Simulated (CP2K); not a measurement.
# N 1s spectrum of hydrazine

Hydrazine (N₂H₄) as a free molecule: its N 1s excitations, computed by linear-response time-dependent DFT in CP2K (PBE with 45 % exact exchange, aug-cc-pVTZ basis) at a relaxed geometry; the core level is corrected by the GW2X method. Each line is drawn as a Gaussian of 0.6 eV full width. The dashed line marks the ionisation threshold.

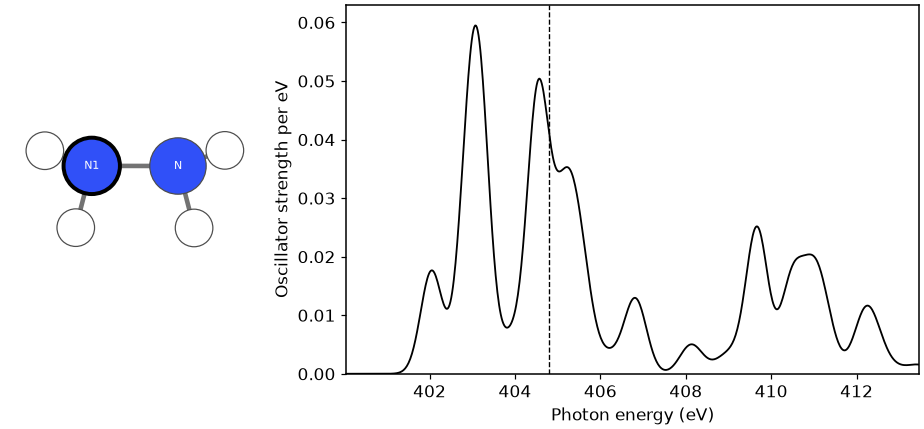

The first maximum, a weak one, lies at 402.1 eV, 2.7 eV below the threshold at 404.8 eV. N1 stands for two atoms with the same bonds; the curves are for one atom. Vibrations are left out, and the scale can be off by about 1 eV. Above the threshold the continuum is cut into single lines by the finite basis, so their positions mean little.

The run (CP2K, core-level spectrum, PBEh(45%), all-electron, H4N2, 6 atoms, basis aug-cc-pVTZ) took 17 s on 2 threads of Arm Neoverse V1, shared host.
